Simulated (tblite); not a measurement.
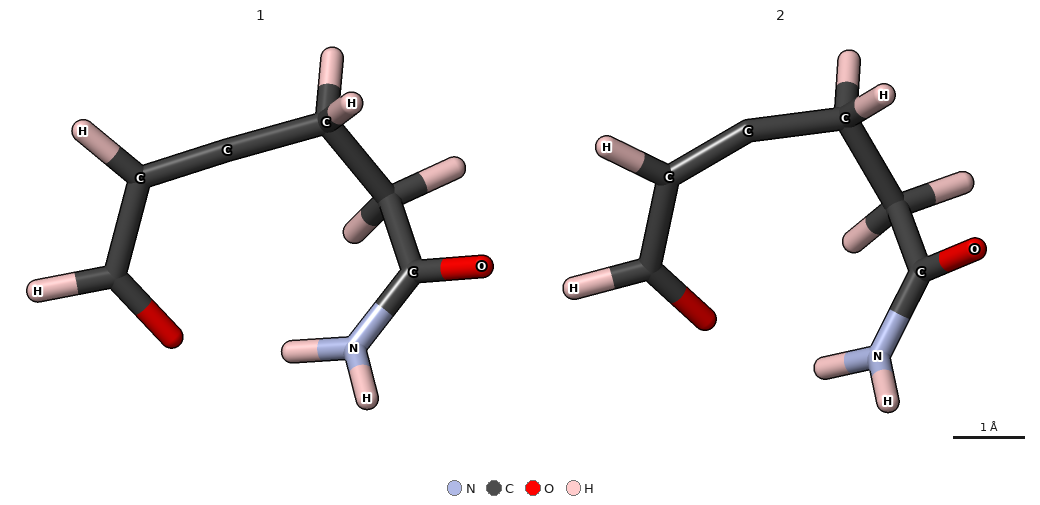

Two geometries of C₆H₈NO₂ (multiplicity 2), drawn at one scale. One is the start of a relaxation, the other its converged end. The picture is a stick view, seen face on.

The calculation used GFN2-xTB geometry optimisation, gas phase in tblite. 

Q: Which one is relaxed?

A: Structure 2 is the relaxed one. The atom that moves furthest after the best rigid fit is an O atom (0.52 Å). By element the largest moves are O 0.52 Å, H 0.43 Å, C 0.36 Å, N 0.14 Å. Near-neighbour distances that change, for instance: C–C 1.470 → 1.435 Å, C–C 1.524 → 1.552 Å, C–N 1.370 → 1.347 Å, H–N 1.028 → 1.009 Å. Bond angles that change, for instance: C–C–C 177.8° → 153.0°, C–C–C 121.2° → 127.8°, C–C–H 117.0° → 112.8°. Groups turn about C–C by about 25°. The energy falls by 5.47 kcal/mol in 109 geometry steps.

The GFN2-xTB geometry optimisation behind this (17 atoms in its input) took 0.7 s on one thread of Arm Neoverse V1, with a peak memory of 0.18 GiB. The host was shared with other jobs, which can slow a run.
